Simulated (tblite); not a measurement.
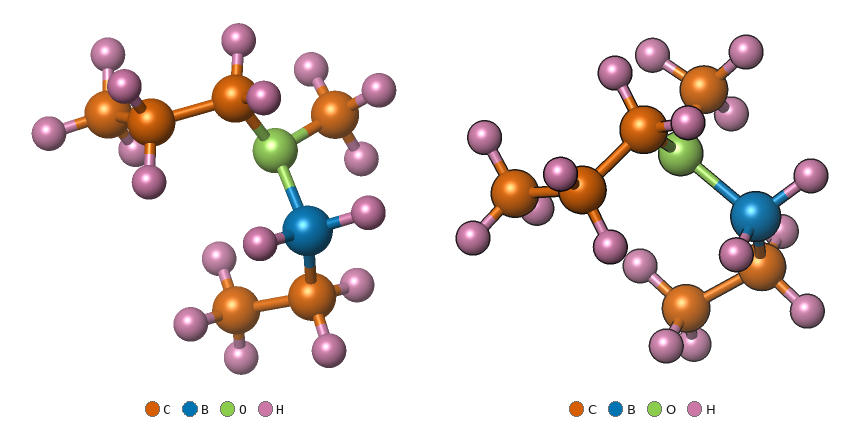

Both panels show the same species.

The computed structure is the end point of a GFN2-xTB optimisation. A GFN2-xTB frequency run at this geometry shows a minimum.

What is the molecular formula?

Answer. C₆H₁₇BO, 25 atoms: 6 carbon, 17 hydrogen, 1 boron and 1 oxygen.

Name functional groups in it.

Answer. Among them: B–H bond.

What is its SMILES?

Answer. CC[BH2-][O+](C)CCC

How many bonds of each kind are drawn?

Answer. 15 C–H, 3 C–C, 2 C–O, 2 B–H, 1 C–B, 1 B–O.

Does it have rings?

Answer. It has no ring.

Run time: the GFN2-xTB harmonic vibrations run behind this (25 atoms in its input) took 1.7 s on one thread of Arm Neoverse N1, with a peak memory of 0.18 GiB. The host was shared with other jobs, which can slow a run.
